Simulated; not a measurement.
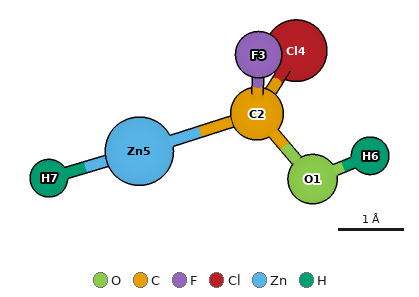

The structure (ball-and-stick view, seen at a tilt; atoms are numbered from 1 in the order of the input). Sticks mark near contacts. Bond lengths as drawn: C–Cl 1.86 Å, C–F 1.37 Å, C–O 1.35 Å, C–Zn 1.98 Å, H–O 0.97 Å and H–Zn 1.53 Å.

# Single-point calculation, with input and output: CH$_{2}$ClFOZn

- system: CH$_{2}$ClFOZn, SMILES O[C](F)(Cl)[ZnH]
- method: RKS B3LYP-D3/def2-TZVPD

The geometry comes from this level: PBE0-D4/def2-TZVP.

## Input
```yaml
crystal:
  periodic: [false, false, false]
  atoms:
    - {symbol: O, position_ang: [0.366176, 0.122767, 1.399986]}
    - {symbol: C, position_ang: [0.110715, -0.322377, 0.151487]}
    - {symbol: F, position_ang: [0.969495, -1.347013, -0.155223]}
    - {symbol: Cl, position_ang: [-1.566568, -1.114955, 0.098324]}
    - {symbol: Zn, position_ang: [-0.021714, 1.099446, -1.222696]}
    - {symbol: H, position_ang: [0.314003, -0.614759, 2.026818]}
    - {symbol: H, position_ang: [-0.172108, 2.176901, -2.298687]}
basis:
  gaussian: {orbitals: def2-TZVPD, point_charges: [{charge: -1.00, position_ang: [5.439, -0.030, 0.181]}]}
hamiltonian: {xc: {name: B3LYP-D3}}
output: {forces: true}
```

Command:
```bash
dft run in.yaml --threads 4 --pin off --events-out ev --progress --plain --max-ram 10444MiB
```

## What the program printed
```
Error: YAML parse error: error: line 13 column 19: hamiltonian.xc: no functional is named "B3LYP-D3"; the names, which are not case-sensitive, are SVWN5, SPW92, PBE, PBE0, PBEsol, revPBE, revPBE0, RPBE, rPW86-PBE, HSE06, wPBEh, LC-wPBE, HISS, HF, BLYP, B3LYP, B3LYP5, BHLYP, CAM-B3LYP, r2SCAN, r2SCANh, r2SCAN0, r2SCAN50, B97, wB97, wB97X, wB97X-V, B97M-V, wB97M-V, B2PLYP, B2GP-PLYP, PBE0-DH, PBE-QIDH
  --> <input>:13:19
   |
11 | basis:
12 |   gaussian: {orbitals: def2-TZVPD, point_charges: [{charge: -1.00, position_ang: [5…
13 | hamiltonian: {xc: {name: B3LYP-D3}}
   |                   ^ hamiltonian.xc: no functional is named "B3LYP-D3"; the names, which are not case-sensitive, are SVWN5, SPW92, PBE, PBE0, PBEsol, revPBE, revPBE0, RPBE, rPW86-PBE, HSE06, wPBEh, LC-wPBE, HISS, HF, BLYP, B3LYP, B3LYP5, BHLYP, CAM-B3LYP, r2SCAN, r2SCANh, r2SCAN0, r2SCAN50, B97, wB97, wB97X, wB97X-V, B97M-V, wB97M-V, B2PLYP, B2GP-PLYP, PBE0-DH, PBE-QIDH
14 | output: {forces: true}
   |
```

## Outcome

| quantity | value |
| --- | --- |
| outcome | refused by the program |
| hardware | 4 threads of Arm Neoverse V1, 23 GiB of memory available, shared host |

## Diagnosis

The input was spoiled on purpose: method. The program refused the input: “YAML parse error: error: line 13 column 19: hamiltonian.xc: no functional is named "B3LYP-D3" …”

The run behind this (7 atoms in its input) lasted 0.05 s of wall time on 4 threads of Arm Neoverse V1. The machine was shared with other jobs. The program was a development build.
